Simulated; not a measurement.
# Ge3H (hydrogen-terminated (001) film, symmetric dihydride, 12 layers): band gap by G0W0 on PBEsol, part 2 of 2

Aim: the quasiparticle gap of Ge3H (hydrogen-terminated (001) film, symmetric dihydride, 12 layers), starting from PBEsol.

PBEsol, then G0W0 on it, plane waves, PAW. Known limits of the many-body steps: not at the basis limit; coarse mesh for a sheet; no spin-orbit coupling.

So far. Step 2 (The PBEsol band structure): The gap is direct, at Γ.

### Step 3. One-shot GW

G0W0 replaces the xc potential by the self-energy, built once from these orbitals. Only a window of levels is corrected, while the sums run over the empty bands that the input names. This step takes PAW set soft_1 files.

This step: G0W0 on PBEsol, plane waves, PAW; PAW set soft_1.

The input, input.yaml:

```yaml
crystal:
  lattice:
    - [4.000810168, 0.0, 0.0]
    - [0.0, 4.000810168, 0.0]
    - [0.0, 0.0, 57.9]
  atoms:
    - { symbol: Ge, position: [0.0, 0.0, 0.366173649] }
    - { symbol: Ge, position: [1.0, 0.5, 0.3900647098] }
    - { symbol: Ge, position: [0.5, 0.5, 0.4144551672] }
    - { symbol: Ge, position: [0.5, 1.0, 0.4388543151] }
    - { symbol: Ge, position: [0.0, 0.0, 0.4633043648] }
    - { symbol: Ge, position: [1.0, 0.5, 0.4877660113] }
    - { symbol: Ge, position: [0.5, 0.5, 0.5122339887] }
    - { symbol: Ge, position: [0.5, 1.0, 0.5366956352] }
    - { symbol: Ge, position: [0.0, 0.0, 0.5611456849] }
    - { symbol: Ge, position: [1.0, 0.5, 0.5855448328] }
    - { symbol: Ge, position: [0.5, 0.5, 0.6099352902] }
    - { symbol: Ge, position: [0.5, 1.0, 0.633826351] }
    - { symbol: H, position: [0.3048298095, 1.0, 0.3500164872] }
    - { symbol: H, position: [0.6951701905, 1.0, 0.3500164872] }
    - { symbol: H, position: [0.1951701905, 1.0, 0.6499835128] }
    - { symbol: H, position: [0.8048298095, 0.0, 0.6499835128] }
  periodic: [true, true, false]
kpoints:
  mp_grid: { grid: [4, 4, 1] }
hamiltonian:
  xc: pbesol
  pseudopotentials: { kind: paw, paw: { folder: soft_1 }, xc_functional: pbe }
scf:
  occupations: { method: fixed }
  convergence: { dr2_threshold: 1.0e-10 }
gw:
  n_empty_bands: 1366
  ecut_chi: 75.0
  qp_bands: [v4, c4]
  qp_kpoints: band_edges
  screening: { model: contour_deformation }
```

Run with:

```sh
$ dft run input.yaml --threads 3 --pin off --max-ram 92160MiB --backend cuda --events-out ev --progress --plain --runs-dir out --devices 1 --max-vram 13GiB
```

Numbers of over 12 decimals in the logs are rounded to 6 here.

Output:

```text
GPUs: using 1 of 1 available (devices: 1).
[...]
GPU FFT provider: cuFFT
GPU libraries: cuBLAS 13.8.2, cuFFT 12.4.0, cuSOLVER 12.3.4
Crystal: 16 atoms, lattice volume = 926.775 Å³
Basis set: ecut = 420 eV, 18137 PW (Γ)
Bands: 104, of which v1, the nominal top of the filled ones, is band 86 counted from 1 (85 counted from 0)
Symmetry: 8 space group operations
[...]
k-points: 9 of 16
[...]
GPU buffer pool allocated for 291600 grid points (all kernels)
[...]
SCF iter   1: F=—  HF=-51104.160201 eV  |F-HF|=—  |Δ(HF+E_count)|=         —  Δρ=2.63e-2  dr2=5.37e0  ethr=3.10e-3  ⟨swp⟩=5.9  Hψ=3188  notcnv=0  defer=133
[...]
SCF iter  15: F=-51102.837673 eV  HF=-51102.837673 eV  |F-HF|=1.86e-9  |Δ(HF+E_count)|=  8.73e-11  Δρ=2.66e-8  dr2=7.37e-12  ethr=1.00e-12  ⟨swp⟩=1.8  Hψ=1866  notcnv=0
SCF 1 converged in 15 iterations: F = -51102.837673 eV  dr2 = 7.37e-12
[...]
NSCF: frozen V_eff on 9 k-points
the band table was solved once the SCF had ended and its energy, with any forces and stress, was formed, with the checks that follow a solve (4231 applications of the Hamiltonian). They found nothing against the state; the energy, forces and stress were not computed again (output.eigenvalues in the input reference)
[...]
WARN: eigensolver did not converge (k=1): 2 band(s) unlocked after 6 eigensolves, warm-restarted (20 sweeps on the last) at ethr=2.44e-11 eV (storage-precision floor; scheduled 1.00e-12 eV) (lowest unlocked band 1455, counted from 0; max residual 3.89e-4 eV among the unlocked bands, 3.89e-4 eV over every band; other slots of this pass that fall short are told together in one closing line; warning suppressed until the next SCF loop or pass starts)
G₀W₀ screening: q 1/9
[... further progress lines ...]
SCF converged after 15 iterations
Free energy (F): -51102.837673 eV
[...]
Internal energy: -51102.837673 eV  (E = F + TS)
E sigma→0 (E₀):  -51102.837673 eV
Fermi energy:    -4.347518 eV
[...]
--- Band table (eV; the first three rows and the last of 9) ---
  k-point 0: bands = [... 82 lower, -4.9985, -4.9935, -4.3554, -4.3475, -3.6926, -3.4900, -3.4798, -3.2046, ... 14 higher]
  k-point 1: bands = [... 82 lower, -5.4124, -5.4007, -5.0521, -4.6223, -3.1872, -3.1495, -2.9000, -2.6814, ... 14 higher]
  k-point 2: bands = [... 82 lower, -5.5587, -5.5297, -5.5081, -5.4924, -3.6418, -3.5740, -2.8949, -2.6563, ... 14 higher]
  k-point 8: bands = [... 82 lower, -7.2572, -7.2572, -7.2515, -7.2515, -3.1135, -3.1135, -3.0386, -3.0386, ... 14 higher]
  ° read free of the cell's end (the report's vacuum.weakly_bound_levels)
--- G₀W₀: contour deformation, 7 samples at zero and on the imaginary axis and 1 off it, 16 q-points, 1366 empty bands' worth ---
  eigenvalues of the whole cell's RPA ε∞ on this k-mesh (on a slab, of 1 + 4πα/V) = 1.2926, 16.2313, 16.8764; static W/v taken at q = 0 is 0.151715
  band pass: the eigensolver left bands unlocked in 1 slot; of largest residual, k=1: 1 band unlocked, the lowest band 1456 (counted from 1), max residual 3.89e-4 eV over all its bands; `*` marks the rows of those k-points, and any row can be off: every row's sums read bands of every k-point
  gw.qp_kpoints: band_edges: 6 of 9 stored k-points solved, in 1 pass; an edge of the gap read off the rows below is read off those points alone
    valence top: of the k-points left out ik 4 came nearest to being solved in a further pass, in band 85 (counted from 1, as in the quasiparticle table): it holds the edge there only if its correction is more favourable than any solved in that band by at least 1.314 eV; those differ by 0.142 eV
    conduction bottom: of the k-points left out ik 4 came nearest to being solved in a further pass, in band 87 (counted from 1, as in the quasiparticle table): it holds the edge there only if its correction is more favourable than any solved in that band by at least 0.734 eV; those differ by 0.245 eV
    ik  band        ε_KS         Σx   Σc(E_QP)       V_xc       Z   E_QP_lin       E_QP  E_QP is
     0    83     -4.9985   -15.1179     1.1549   -13.7149  0.7372    -5.2416    -5.2467  root
     0    84     -4.9935   -15.4676     1.3299   -13.8324  0.7378    -5.2994    -5.2987  root
     0    85     -4.3554   -15.2337     0.8829   -14.2051  0.7238    -4.5026    -4.5012  root
     0    86     -4.3475   -15.4091     0.9645   -14.2718  0.7233    -4.5224    -4.5203  root
     0    87     -3.6926   -11.8392    -3.3011   -15.4537  0.7282    -3.3708    -3.3792  root
     0    88     -3.4900    -7.7015    -3.6925   -11.5268  0.7299    -3.3560    -3.3572  root
     0    89     -3.4798    -7.4487    -3.7167   -11.2845  0.7302    -3.3597    -3.3607  root
     0    90     -3.2046    -7.5191    -3.7254   -11.3871  0.7155    -3.0588    -3.0621  root
     1    83     -5.4124   -14.5686     0.9273   -13.5330  0.7179    -5.5214    -5.5206  root *
     1    84     -5.4007   -14.3788     0.8802   -13.3865  0.7199    -5.5136    -5.5128  root *
     1    85     -5.0521   -15.5236     1.3413   -13.9060  0.7023    -5.3286    -5.3283  root *
     1    86     -4.6223   -15.4733     1.0877   -14.1862  0.7207    -4.8246    -4.8217  root *
     1    87     -3.1872    -9.9030    -3.5900   -13.7679  0.7254    -2.9061    -2.9123  root *
     1    88     -3.1495    -9.7214    -3.5690   -13.5394  0.7282    -2.8957    -2.9006  root *
     1    89     -2.9000    -7.7499    -3.8861   -11.8058  0.7234    -2.7278    -2.7302  root *
     1    90     -2.6814    -8.2465    -3.8733   -12.3202  0.7027    -2.4801    -2.4810  root *
     2    83     -5.5587   -15.3194     1.4610   -13.6083  0.7094    -5.8146    -5.8088  root
     2    84     -5.5297   -15.3704     1.4496   -13.6563  0.7046    -5.8016    -5.7943  root
     2    85     -5.5081   -15.3639     1.4472   -13.6718  0.7109    -5.7584    -5.7530  root
     2    86     -5.4924   -15.3852     1.4418   -13.6926  0.7093    -5.7488    -5.7432  root
     2    87     -3.6418    -9.8360    -3.4456   -13.5190  0.7303    -3.4002    -3.4046  root
     2    88     -3.5740   -10.0231    -3.4733   -13.7523  0.7296    -3.3130    -3.3182  root
     2    89     -2.8949    -9.2324    -3.7518   -13.3141  0.7942    -2.5244    -2.5649  root
     2    90     -2.6563    -9.3327    -3.8532   -13.5151  0.7255    -2.3126    -2.3271  root
     3    83     -5.4078   -14.4580     0.9211   -13.4086  0.7185    -5.5371    -5.5360  root
     3    84     -5.2077   -14.9498     1.0295   -13.7657  0.7184    -5.3639    -5.3623  root
     3    85     -5.0073   -15.3331     1.2301   -13.8738  0.7047    -5.2482    -5.2364  root
     3    86     -4.6083   -15.4075     1.0451   -14.1758  0.7208    -4.7973    -4.7948  root
     3    87     -3.2546    -9.6499    -3.5166   -13.4087  0.7272    -3.0078    -3.0124  root
     3    88     -2.9979    -9.8975    -3.5413   -13.6967  0.7240    -2.7346    -2.7401  root
     3    89     -2.9379    -7.8551    -3.8283   -11.8498  0.7234    -2.7692    -2.7716  root
     3    90     -2.6970    -8.0945    -3.8660   -12.1610  0.7051    -2.4984    -2.4967  root
     6    83     -5.5195   -15.3682     1.4521   -13.6618  0.7087    -5.7801    -5.7737  root
     6    84     -5.5195   -15.3682     1.4521   -13.6618  0.7087    -5.7801    -5.7737  root
     6    85     -5.4598   -15.4775     1.4612   -13.7280  0.7020    -5.7571    -5.7480  root
     6    86     -5.4598   -15.4775     1.4612   -13.7280  0.7020    -5.7571    -5.7480  root
     6    87     -3.5680   -10.0654    -3.3971   -13.6897  0.7289    -3.3369    -3.3409  root
     6    88     -3.5680   -10.0654    -3.3971   -13.6897  0.7289    -3.3369    -3.3409  root
     6    89     -2.7192    -9.4341    -3.7726   -13.5340  0.7404    -2.3714    -2.3918  root
     6    90     -2.7192    -9.4341    -3.7726   -13.5340  0.7404    -2.3714    -2.3918  root
     8    83     -7.2572   -15.0838     2.0864   -12.6586  0.6884    -7.6075    -7.5960  root
     8    84     -7.2572   -15.0838     2.0864   -12.6586  0.6884    -7.6075    -7.5960  root
     8    85     -7.2515   -14.7675     1.9472   -12.5467  0.6887    -7.5318    -7.5252  root
     8    86     -7.2515   -14.7675     1.9472   -12.5467  0.6887    -7.5318    -7.5252  root
     8    87     -3.1135    -7.4033    -3.6282   -11.0999  0.7319    -3.0449    -3.0451  root
     8    88     -3.1135    -7.4033    -3.6282   -11.0999  0.7319    -3.0449    -3.0451  root
     8    89     -3.0386    -7.4841    -3.6639   -11.2198  0.7326    -2.9665    -2.9669  root
     8    90     -3.0386    -7.4841    -3.6639   -11.2198  0.7326    -2.9665    -2.9669  root
```

The job ended after 2.2 min (1 × NVIDIA H100 80GB HBM3 (shared by 6 runs) with 3 threads of AMD EPYC 7R13 (Zen 3), shared host; peak memory 7.9 GiB; 3.2 min of CPU time).

This step gave:

```yaml
bands_summed: 1452
plane_waves_in_the_screening_matrix: 1293
q_points_in_the_mesh: 16
g0w0_gap_on_the_mesh: 1.097 eV
k_of_the_valence_top: 0, 0, 0
k_of_the_conduction_bottom: 0, -0.5, 0
starting_gap_on_the_mesh: 0.6549 eV
z_at_the_valence_top: 0.7238
z_at_the_conduction_bottom: 0.7303
least_direct_g0w0_gap_on_the_computed_points: 1.122 eV
```

The gap on the mesh goes from 0.65 eV to 1.10 eV, a correction of +0.44 eV, though a band edge has moved to another state.

Limits: finite bands, cutoff and mesh; coarse mesh for a sheet; no spin-orbit coupling. v1 is the top filled band, c1 the lowest empty one. Levels before and after the correction, in eV, zero at the valence-band top of each column:

```csv
,conduction bottom,valence top
Kohn-Sham,0.65,0.00
G0W0,1.10,0.00
```

```csv
,level,occupation,energy (eV)
Kohn-Sham,Γ v3,2,-0.646
Kohn-Sham,Γ v2,2,-0.008
Kohn-Sham,Γ v1,2,0.000
Kohn-Sham,Γ c1,0,0.655
Kohn-Sham,Γ c2,0,0.858
Kohn-Sham,Γ c3,0,0.868
Kohn-Sham,(0 -0.5 0) v3,2,-1.182
Kohn-Sham,(0 -0.5 0) v2,2,-1.161
Kohn-Sham,(0 -0.5 0) v1,2,-1.145
Kohn-Sham,(0 -0.5 0) c1,0,0.706
Kohn-Sham,(0 -0.5 0) c2,0,0.774
Kohn-Sham,(0 -0.5 0) c3,0,1.453
G0W0,Γ v3,2,-0.798
G0W0,Γ v2,2,0.000
G0W0,Γ v1,2,-0.019
G0W0,Γ c1,0,1.122
G0W0,Γ c2,0,1.144
G0W0,Γ c3,0,1.140
G0W0,(0 -0.5 0) v3,2,-1.293
G0W0,(0 -0.5 0) v2,2,-1.252
G0W0,(0 -0.5 0) v1,2,-1.242
G0W0,(0 -0.5 0) c1,0,1.097
G0W0,(0 -0.5 0) c2,0,1.183
G0W0,(0 -0.5 0) c3,0,1.936
```

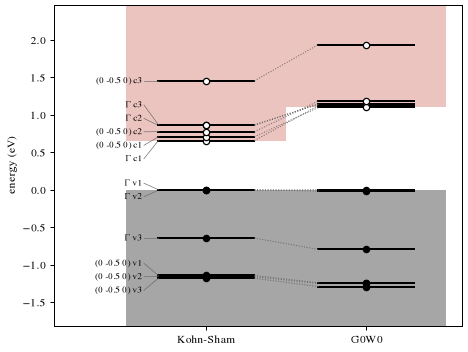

Levels before and after the correction. Shaded: valence and conduction bands. Filled marks are occupied levels, open marks empty ones.

The parts of the quasiparticle energy at the two band edges (eV; QP = start + Σx + Σc − Vxc):

```csv
run,edge,start,Σx,Σc,Vxc,Z,QP
G0W0,valence top,-4.36,-15.23,0.88,-14.21,0.72,-4.50
G0W0,conduction bottom,-3.64,-9.84,-3.45,-13.52,0.73,-3.40
```

 Where G0W0 reorders the edges (G0W0), the two states listed lie further apart at the start than the starting gap.

### Step 4. Spin-orbit coupling

Spin-orbit coupling can split or shift the edges; a non-collinear run measures by how much.

This step: DFT, PBEsol with spin-orbit coupling, plane waves, PAW; PAW set soft_1.

Changes to input.yaml since step 3:

```diff
@@ -24,14 +24,16 @@
 kpoints:
-  mp_grid: { grid: [4, 4, 1] }
+  mp_grid: { grid: [6, 6, 1] }
+  band_path:
+    path: [[0.0, 0.0, 0.0], [0.5, 0.0, 0.0], [0.5, 0.5, 0.0], [0.0, 0.5, 0.0]]
+    npoints: 1
 hamiltonian:
   xc: pbesol
-  pseudopotentials: { kind: paw, paw: { folder: soft_1 }, xc_functional: pbe }
+  pseudopotentials: { kind: paw_fr, paw: { folder: soft_1 }, xc_functional: pbe }
 scf:
-  occupations: { method: fixed }
-  convergence: { dr2_threshold: 1.0e-10 }
-gw:
-  n_empty_bands: 1366
-  ecut_chi: 75.0
-  qp_bands: [v4, c4]
-  qp_kpoints: band_edges
-  screening: { model: contour_deformation }
+  occupations: { method: fermi_dirac, width: 0.02 }
+  n_extra_bands: 18
+magnetization:
+  noncollinear: true
+  spin_orbit: true
+output:
+  eigenvalues: true
```

Output:

```text
[...]
GPUs: using 1 of 1 available (devices: 1).
[...]
non-collinear run that drives no moment, with spin-orbit: no starting moment large enough to seed its density (crystal.atoms[].spin), no starting occupations that ask for one, no magnetisation constraint and no magnetic field, so the semilocal B_xc is pinned to zero
[...]
GPU FFT provider: cuFFT
GPU libraries: cuBLAS 13.8.2, cuFFT 12.4.0, cuSOLVER 12.3.4
Crystal: 16 atoms, lattice volume = 926.775 Å³
Basis set: ecut = 420 eV, 18137 PW (Γ)
Bands: 190, of which v1, the nominal top of the filled ones, is band 172 counted from 1 (171 counted from 0)
Symmetry: 8 space group operations + 8 with time reversal
[...]
k-points: 16 of 36
Projection manifold: j_resolved (fully-relativistic pseudo-atomic orbitals)
[...]
GPU buffer pool allocated for 291600 grid points (all kernels)
[...]
SCF iter   1: F=—  HF=-51105.674845 eV  |F-HF|=—  |Δ(HF+E_count)|=         —  Δρ=2.59e-2  dr2=5.24e0  dr2_m=0.00e0 (ungated)  ethr=3.06e-3  |M|=0.00e0 ∫|m|=0.00e0 μB  |m|>n=0.0e0 m-floor=0.0e0 τ_xc=0.0e0  β_m=0.30  ⟨swp⟩=1.8  Hψ=10525  notcnv=0
[...]
spin=Noncollinear: Resta preconditioning applied to the charge; magnetization (m_x, m_y, m_z) channels mix plain (no charge-response kernel on spin).
SCF iter   2: F=—  HF=-51104.952429 eV  |F-HF|=—  |Δ(HF+E_count)|=   7.22e-1  Δρ=1.76e-2  dr2=2.47e0  dr2_m=0.00e0 (ungated)  ethr=3.05e-3  |M|=0.00e0 ∫|m|=0.00e0 μB  |m|>n=0.0e0 m-floor=0.0e0 τ_xc=0.0e0  β_m=0.59  ⟨swp⟩=4.7  Hψ=1964  notcnv=0
[...]
SCF converged after 11 iterations
Magnetization: |M| = 0.0000 μB,  M = (+0.0000, +0.0000, +0.0000) μB
Absolute magnetization: 0.0000 μB (∫|m|)
  site 0: m = (+0.0000, +0.0000, +0.0000) μB, |m| = 0.0000 μB  (R = 0.63 Å)
  site 1: m = (+0.0000, +0.0000, +0.0000) μB, |m| = 0.0000 μB  (R = 1.00 Å)
  site 2: m = (+0.0000, +0.0000, +0.0000) μB, |m| = 0.0000 μB  (R = 1.01 Å)
  site 3: m = (+0.0000, +0.0000, +0.0000) μB, |m| = 0.0000 μB  (R = 1.01 Å)
  site 4: m = (+0.0000, +0.0000, +0.0000) μB, |m| = 0.0000 μB  (R = 1.01 Å)
  site 5: m = (+0.0000, +0.0000, +0.0000) μB, |m| = 0.0000 μB  (R = 1.01 Å)
  site 6: m = (+0.0000, +0.0000, +0.0000) μB, |m| = 0.0000 μB  (R = 1.01 Å)
  site 7: m = (+0.0000, +0.0000, +0.0000) μB, |m| = 0.0000 μB  (R = 1.01 Å)
[...]
site 12: m = (+0.0000, +0.0000, +0.0000) μB, |m| = 0.0000 μB  (R = 0.63 Å)
  site 13: m = (+0.0000, +0.0000, +0.0000) μB, |m| = 0.0000 μB  (R = 0.63 Å)
  site 14: m = (+0.0000, +0.0000, +0.0000) μB, |m| = 0.0000 μB  (R = 0.63 Å)
  site 15: m = (+0.0000, +0.0000, +0.0000) μB, |m| = 0.0000 μB  (R = 0.63 Å)
Free energy (F): -51104.391405 eV
[...]
Internal energy: -51104.391405 eV  (E = F + TS)
E sigma→0 (E₀):  -51104.391405 eV
Entropy (-TS):   -0.000000 eV (-0.000 meV/atom)
Fermi energy:    -4.016186 eV
[...]
--- Band table (eV; the first three rows and the last of 16) ---
  k-point 0: bands = [... 168 lower, -4.4659, -4.4659, -4.3071, -4.3071, -3.7232, -3.7232, -3.5247, -3.5247, ... 14 higher]
  k-point 1: bands = [... 168 lower, -4.9284, -4.9284, -4.4898, -4.4898, -3.1656, -3.1656, -3.0431, -3.0431, ... 14 higher]
  k-point 2: bands = [... 168 lower, -5.1782, -5.1782, -4.9104, -4.9104, -3.4498, -3.4498, -3.4223, -3.4223, ... 14 higher]
  k-point 15: bands = [... 168 lower, -7.2792, -7.2792, -7.2792, -7.2792, -3.1477, -3.1477, -3.1477, -3.1477, ... 14 higher]
  ° read free of the cell's end (the report's vacuum.weakly_bound_levels)
```

Run time: 18 s. Hardware: 1 × NVIDIA H100 80GB HBM3 (shared by 6 runs) with 3 threads; peak memory 1.5 GiB; 31 s of CPU time.

This step gave:

| Quantity | Value |
| --- | --- |
| gap | 0.5839 eV |
| valence top at | Γ |
| conduction bottom at | Γ |
| least direct gap | 0.5839 eV |
| cell height | 57.9 Å |
| thickness between outer atoms | 17.37 Å |
| ionisation potential (top face) | 4.307 eV |
| electron affinity (top face) | 3.723 eV |

The gap stands −0.08 eV against PBEsol.

With spin-orbit coupling the PBEsol gap goes from 0.663 eV to 0.584 eV, a change of −0.079 eV, read at the same corners and edge points and on the mesh. G0W0 puts an edge on another state, which the coupling shifts by another amount, so no sum is formed.

### Step 5. Summary of results

```yaml
pbesol_gap: 0.66 eV, direct
g0w0_gap_on_the_mesh: 1.10 eV, from k = Γ to k = (0.000, -0.500, 0.000)
gw_settings: 4×4×1 mesh, 1366 empty bands, screening to 75 eV, PAW set soft_1 files
known_limits: not at the basis limit; coarse mesh for a sheet; no spin-orbit coupling
```

In words: The correction moves the gap on the mesh from 0.65 eV to 1.10 eV (+0.44 eV). The two states that bound the G0W0 gap shift by −0.15 and +0.24 eV on the run's own scale; in a sheet such absolute shifts are far from their band limit. G0W0 reorders the edges: its gap runs from Γ to (0.000, -0.500, 0.000), states that lie 0.71 eV apart in PBEsol. Like for like they move by +0.38 eV; the correction varies over the zone, so a rigid shift is only rough here. Z is 0.72 and 0.73 at the edges, as usual for well-defined quasiparticles. The GW step took 2.2 min, about 6.8 times the 19 s of the PBEsol step. Bands and cutoff are finite, so the gap is not at the basis limit. The miss can reach some tenths of an eV and take either sign; the mesh is an error of its own. In a film the band edges may be surface states, so its gap need not approach the bulk's. At these cutoffs the gaps of films stand short of the band limit, often by tenths of an eV, while the trend with thickness is less touched. The mesh in the plane is coarse for a sheet; gap and any exciton binding can still move on denser ones. The many-body steps are scalar-relativistic: spin-orbit coupling is not in them.

[Paths, hosts, dates, memory and timing lines, banners, echoed tables and standing remarks are left out of the program output.]

[Logs are printed without paths, hosts, clocks, repeated set-up lines and the standing remarks that a program may print on its own settings, such as how far it seeks lower states.]

[Runs of the session that timed out or met a known fault of the program may be left out.]

[Cells called generated may have been cut or substituted from an entry of the Crystallography Open Database or the Materials Project.]

[Hosts, paths, dates, database ids (printed as entryN), source tags and the programs' standing remarks are cut or masked in the printed files.]
